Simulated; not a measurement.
**Single-point calculation of LaSb**

- system: LaSb (P6/mmm, 4 atoms in the cell)
- method: DFT PBE, scalar-relativistic, plane waves, PAW, no spin polarisation

The structure was made by a generator, so it may or may not be a known phase. Figures and captions count atoms from 1; the log counts them from 0 in places.

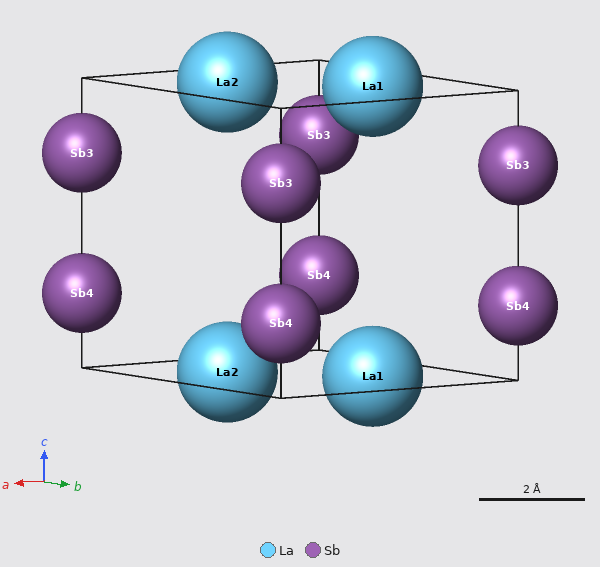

The input geometry (spheres-only view of the cell of the calculation, seen at an oblique angle; atoms are numbered from 1 in the order of the input). An atom can appear more than once, as a periodic image.

Input file
```yaml
crystal:
  lattice:
    - [4.89649283, 0.0, 0.0]
    - [-2.44824641, 4.24048718, 0.0]
    - [0.0, 0.0, 5.67924047]
  atoms:
    - { symbol: La, position: [0.33333333, 0.66666667, 0.0] }
    - { symbol: La, position: [0.66666667, 0.33333333, 0.0] }
    - { symbol: Sb, position: [0.0, 0.0, 0.74187447] }
    - { symbol: Sb, position: [0.0, 0.0, 0.25812553] }
basis:
  ecutwfc: 420
kpoints:
  mp_grid: { grid: [6, 6, 4] }
hamiltonian:
  xc: pbe
scf:
  occupations: { method: gaussian, width: 0.1 }
  lower_state_search: "off"
output:
  forces: true
  stress: true
  eigenvalues: true
```

Hardware: 1 thread of Arm Neoverse N1, 60 GiB of memory available, shared host.

Launched with:
```bash
dft run input.yaml --threads 1 --pin off --max-ram 2560MiB --backend cpu --events-out ev --progress --plain --runs-dir out
```

Log
```
Engine: dft, aarch64-unknown-linux-gnu
Pseudopotentials: kind: paw
Pseudopotential: La, paw, valence charge 11, recommended cutoff 420 eV (normal), La.paw
Pseudopotential: Sb, paw, valence charge 15, recommended cutoff 420 eV (normal), Sb.paw
Functional definition: PBE
  parameter kappa = 0.804
  parameter beta = 0.06672455060314922
  exchange = pbe_x(kappa = kappa, mu = beta*pi^2/3)
  correlation = pbe_c(beta = beta)
Crystal: 4 atoms, lattice volume = 117.921 Å³
Basis set: ecut = 420 eV, 2305 PW (Γ), exchange–correlation on 72×72×80 points (8 copies of the dense FFT grid, shifted against one another)
Bands: 32, of which v1, the nominal top of the filled ones, is band 26 counted from 1 (25 counted from 0)
Symmetry: 24 space group operations
Space group: P6/mmm (ITA 191), of the structure as read, at distance tolerance 4.9e-5 Å
k-points: 21 of 144
Non-local potential: La, projectors of the file, l = 0: 3, l = 1: 2, l = 2: 2, l = 3: 3
Non-local potential: Sb, projectors of the file, l = 0: 2, l = 1: 2, l = 2: 2, l = 3: 2
PAW form: soft (Blöchl's): semilocal exchange-correlation on the pseudo side does not see the compensation charge
PAW one-centre angular grid: La, 590 points (default); XC on 64 Gauss nodes
PAW one-centre angular grid: Sb, 590 points (default); XC on 64 Gauss nodes
Initial density: superposition of atomic densities (neutral atoms: chi_scale 0, normalization atom), corrected by the library's trained network
Initial wavefunctions: pseudopotential atomic-orbital guess
Functional: x = pbe(κ = 0.804, μ = 0.2195149727645171), c = pbe(β = 0.06672455060314922)
SCF iter   1: F=—  HF=-25468.809354 eV  |F-HF|=—  |Δ(HF+E_count)|=         —  Δρ=7.43e-3  dr2=6.83e-2  ethr=1.77e-3  ⟨swp⟩=6.6  Hψ=2959  notcnv=0
preconditioner: auto → LDOS  [metal: Δε(μ)=0.025 eV  Ē_g=9.458 eV  σ=0.100 eV  W_gap=0.14  n_scr=22 (ndim 8)  ℏωp=17.0 eV  f_vac=0.076  D(μ)=5.07/eV (n_scr^D=40)  β→1.0]
SCF iter   2: F=—  HF=-25468.798986 eV  |F-HF|=—  |Δ(HF+E_count)|=   1.04e-2  Δρ=3.64e-3  dr2=1.59e-2  ethr=1.31e-4  ⟨swp⟩=2.3  Hψ=1505  notcnv=0  defer=16
SCF iter   3: F=—  HF=-25468.796590 eV  |F-HF|=—  |Δ(HF+E_count)|=   2.40e-3  Δρ=1.45e-3  dr2=3.08e-3  ethr=3.05e-5  ⟨swp⟩=2.0  Hψ=1267  notcnv=0  defer=16
SCF iter   4: F=—  HF=-25468.796242 eV  |F-HF|=—  |Δ(HF+E_count)|=   3.47e-4  Δρ=4.44e-4  dr2=2.23e-4  ethr=5.93e-6  ⟨swp⟩=2.0  Hψ=1159  notcnv=0  defer=16
SCF iter   5: F=—  HF=-25468.796311 eV  |F-HF|=—  |Δ(HF+E_count)|=   6.81e-5  Δρ=1.50e-4  dr2=2.99e-5  ethr=4.29e-7  ⟨swp⟩=2.0  Hψ=1194  notcnv=0  defer=16
SCF iter   6: F=—  HF=-25468.796348 eV  |F-HF|=—  |Δ(HF+E_count)|=   3.75e-5  Δρ=4.94e-5  dr2=3.84e-6  ethr=5.74e-8  ⟨swp⟩=2.0  Hψ=1191  notcnv=0  defer=15
SCF iter   7: F=—  HF=-25468.796348 eV  |F-HF|=—  |Δ(HF+E_count)|=   3.76e-7  Δρ=1.49e-5  dr2=4.33e-7  ethr=7.39e-9  ⟨swp⟩=2.0  Hψ=1186  notcnv=0  defer=15
SCF iter   8: F=-25468.796348 eV  HF=-25468.796348 eV  |F-HF|=1.52e-9  |Δ(HF+E_count)|=   2.02e-8  Δρ=3.47e-6  dr2=1.77e-8  ethr=1.92e-10  ⟨swp⟩=10.3  Hψ=3476  notcnv=0
SCF 1 converged in 8 iterations: F = -25468.796348 eV  dr2 = 1.77e-8
  greatest PAW one-centre occupation: 0.996 electrons in one spin orbital (limit 2), on the Sb atom at site 3 (counted from 0), in its partial waves of l = 2
SCF converged after 8 iterations
Free energy (F): -25468.796348 eV
Harris-Foulkes:  -25468.796348 eV  (|F-HF|=1.52e-9)
Internal energy: -25468.772077 eV  (E = F + TS)
E sigma→0 (E₀):  -25468.784212 eV
Entropy (-TS):   -0.024272 eV (-6.068 meV/atom)
Fermi energy:    12.224702 eV
--- Per-component energies (eV) ---
  E_band       = -339.460665
  E_kinetic    = 826.504024
  E_local      = -4427.513284  (includes V_loc(G=0)·N_el)
  E_nonlocal   = 920.606450
  E_hartree    = 1982.104990
  E_xc         = -565.622980
  E_vxc        = -501.553174  (∫ρ·V_xc dr)
  E_paw        = -19988.300431  (= ΣΔE_a)
  E_vpaw       = -1121.719853  (= ΣTr[D̂ρ^β])
  E_aug_tail   = -0.000003  (compensation charges beyond the density's cutoff)
  E_ewald      = -4216.550842
  E_smearing   = -0.024272  (= −TS)
  E_closure    = 0.000000  (closes the sum)
  Σ components = -25468.796348   (vs F -25468.796348, Δ=0.00e0)
--- Forces (eV/Å), atoms counted from 1 ---
  atom   1  La    -0.00000000     0.00000000     0.00000000
  atom   2  La     0.00000000     0.00000000     0.00000000
  atom   3  Sb     0.00000000     0.00000000    -0.86524868
  atom   4  Sb     0.00000000     0.00000000     0.86524868
  max |Σ_I F_I| component: 2.22e-16 eV/Å
--- Stress (GPa, compression-positive) ---
       19.672886      -0.000000       0.000000
       -0.000000      19.672886       0.000000
        0.000000       0.000000      16.522419
  P = ⅓ Tr σ = 18.6227 GPa (186.227 kbar)
--- Band table (eV; the first three rows and the last of 21) ---
  k-point 0: bands = ["-21.1943", "-19.5865", "-16.9379", "-16.7575", "-16.7575", "-16.6182", "-16.6182", "-16.6051", "-16.6051", "-16.5872", "-16.5872", "-16.5370", "-6.2386", "-6.2386", "-4.8900", "-3.3919", "-3.1151", "-3.1151", "0.8971", "5.4052", "6.6149", "9.5671", "9.5671", "10.8671", "10.8671", "11.6083", "11.6083", "12.4193", "13.4327", "13.5630", "14.0455", "14.0455"]
  k-point 1: bands = ["-21.1941", "-19.5864", "-16.8848", "-16.7385", "-16.7385", "-16.6377", "-16.6377", "-16.6025", "-16.6025", "-16.5912", "-16.5899", "-16.5899", "-6.2383", "-6.2383", "-4.9114", "-3.3948", "-3.1129", "-3.1129", "1.2340", "3.8290", "8.6067", "9.6782", "9.6782", "10.6028", "10.6028", "11.5020", "11.5020", "12.7407", "13.4330", "13.6086", "14.0306", "14.1014"]
  k-point 2: bands = ["-21.1940", "-19.5864", "-16.7926", "-16.7032", "-16.7032", "-16.6846", "-16.6734", "-16.6734", "-16.5963", "-16.5963", "-16.5960", "-16.5960", "-6.2380", "-6.2380", "-4.9324", "-3.3976", "-3.1106", "-3.1106", "1.9946", "2.5102", "9.8876", "9.8876", "10.2579", "10.2579", "10.7334", "11.4052", "11.4052", "11.9230", "13.4334", "13.4360", "14.1481", "14.1481"]
  k-point 20: bands = ["-20.4616", "-20.4616", "-16.7914", "-16.7037", "-16.7037", "-16.6847", "-16.6676", "-16.6676", "-16.5960", "-16.5960", "-16.5886", "-16.5886", "-6.9399", "-4.5775", "-4.5775", "-4.1641", "-4.1641", "-2.0422", "2.0883", "2.5225", "9.3616", "9.3616", "10.3102", "10.3102", "10.5106", "11.2836", "12.3296", "12.3296", "13.0731", "13.5968", "13.7328", "13.7328"]
```

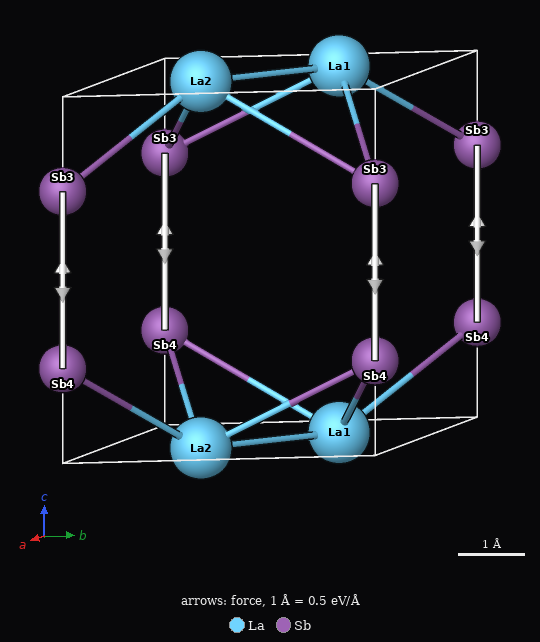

Forces on the atoms as white arrows (ball-and-stick view of the cell of the calculation, seen slightly off an axis; atoms are numbered from 1 in the order of the input). The largest act on Sb3, Sb4 (0.87 eV/Å). The geometry is not a stationary point of this energy.

Results in brief

| quantity | value |
| --- | --- |
| outcome | converged |
| space group (tolerance 0.01 Å) | P6/mmm (191) |
| electrons treated | 52 |
| free energy | −25468.7963 eV |
| Fermi energy | 12.225 eV |
| gap on the k-point mesh | none (metallic) |
| pressure | 18.62 GPa |
| largest force (length of the vector) | 0.865 eV/Å |
| wall time | 12 s |
| peak memory | 0.4 GiB |

Remarks

The cell is under a pressure of 18.6 GPa at this level, so it is not at its equilibrium volume.
